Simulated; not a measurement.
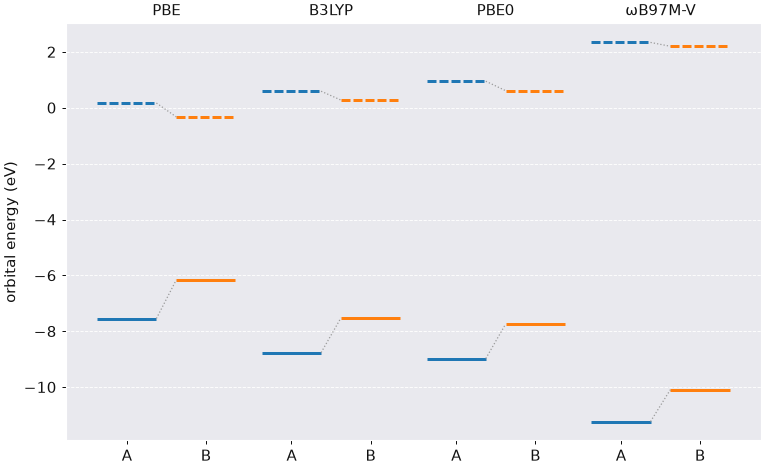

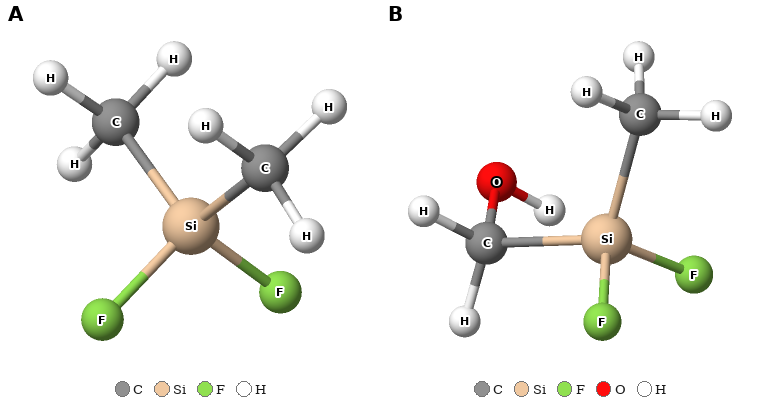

One change: A, C₂H₆F₂Si (SMILES C[Si](C)(F)F), becomes B, C₂H₆F₂OSi (SMILES C[Si](F)(F)CO). H on C is replaced by OH. HOMO (solid) and LUMO (dashed) computed in def2-TZVPP at PBE0-D4/def2-TZVP geometries, both minima by their frequencies, gas phase. Empty levels above zero depend strongly on the basis.

What does the change do to HOMO and LUMO?

Answer. PBE: the HOMO rises by 1.38 eV, the LUMO falls by 0.49 eV, and the separation goes from 7.71 to 5.84 eV. B3LYP: the HOMO rises by 1.24 eV, the LUMO falls by 0.32 eV, and the separation goes from 9.36 to 7.80 eV. PBE0: the HOMO rises by 1.23 eV, the LUMO falls by 0.34 eV, and the separation goes from 9.93 to 8.35 eV. ωB97M-V: the HOMO rises by 1.14 eV, the LUMO falls by 0.14 eV, and the separation goes from 13.57 to 12.30 eV.

Do the functionals agree on the effect?

Answer. They agree on the direction for both levels; the HOMO shift lies between 1.14 and 1.38 eV and the LUMO shift between −0.49 and −0.14 eV, while the separations themselves differ by up to 6.5 eV between functionals.

Known limits of this run: one conformer of each flexible molecule.
